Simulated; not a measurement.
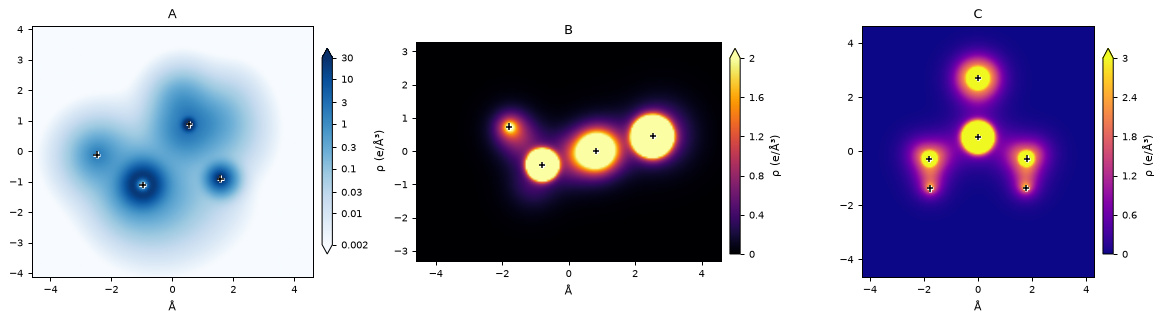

The electron density of 3 systems, each on a plane through atoms (crosses mark nuclei in the plane).

All numbers below come from an electronic-structure code, isolated molecule in a Gaussian basis; Kohn-Sham density functional theory, functional PBE0.

System 1: C2H4InLi, the plane of atoms In3, C1 and Li4. Geometry: PBE-D3(BJ)/def2-SVP; core potentials replace the inner electrons of In.

```xyz
8

C     0.5657    1.6920    0.6367
C     1.0972    2.8759    0.2488
In    0.2169   -0.1310   -1.0358
Li   -0.6505    2.2798   -0.9159
H     0.6308    1.4682    1.7193
H     1.1310    3.1833   -0.8360
H     1.5922    3.6241    0.8997
H     1.1699   -1.3454   -0.0900
```

System 2: C2H6ClGa (SMILES [CH3][Ga]([CH3])[Cl]), the plane of atoms Ga4, C1 and H6. Geometry: B3LYP-D3(BJ)/def2-SVP.

```xyz
10

C    -1.5409   -0.4550    1.4158
C    -0.3969   -2.6714   -1.1824
Cl   -2.3457    0.1231   -1.9286
Ga   -1.3353   -1.1144   -0.4275
H    -1.1406    0.5690    1.4846
H    -1.0241   -1.0937    2.1472
H    -2.6118   -0.4090    1.6702
H    -1.1156   -3.3015   -1.7302
H     0.3590   -2.3269   -1.9060
H     0.0960   -3.2770   -0.4077
```

System 3: GaH3NSi (charge −1), the plane of atoms N2, Si3 and H4. Geometry: PBE0-D3(BJ)/def2-SVPD.

```xyz
6

Ga   -1.3673   -2.6881    2.9343
N    -1.1421   -2.5005    1.1939
Si   -0.9321   -2.3223   -0.4526
H     0.3913   -1.7094   -0.8963
H    -1.9500   -1.4396   -1.1659
H    -0.9844   -3.6037   -1.2769
```

> Which map belongs to which system?

Panel A is system 1, C2H4InLi: the plane holds C, In, Li and H. C–Li (2.06 Å): ρ is about 0.36 e/Å³ halfway. Panel B is system 3, GaH3NSi: the plane holds Ga, N, Si and H. Si–N (1.67 Å): ρ is about 1.2 e/Å³ halfway. Panel C is system 2, C2H6ClGa: the plane holds C, Cl, Ga and H. C–Ga (1.97 Å): the density is about 0.78 e/Å³ at the midpoint.

Run times: 3 timed runs behind this (inputs of 6 to 10 atoms) needed 3.6 to 9 s of wall time each, on 2 threads of Arm Neoverse V1. Launch command: `dft run input.yaml --threads 2 --pin off --max-ram 4350MiB --events-out events.jsonl --progress --plain --runs-dir runs`. The hosts were shared, and the program was a development build.
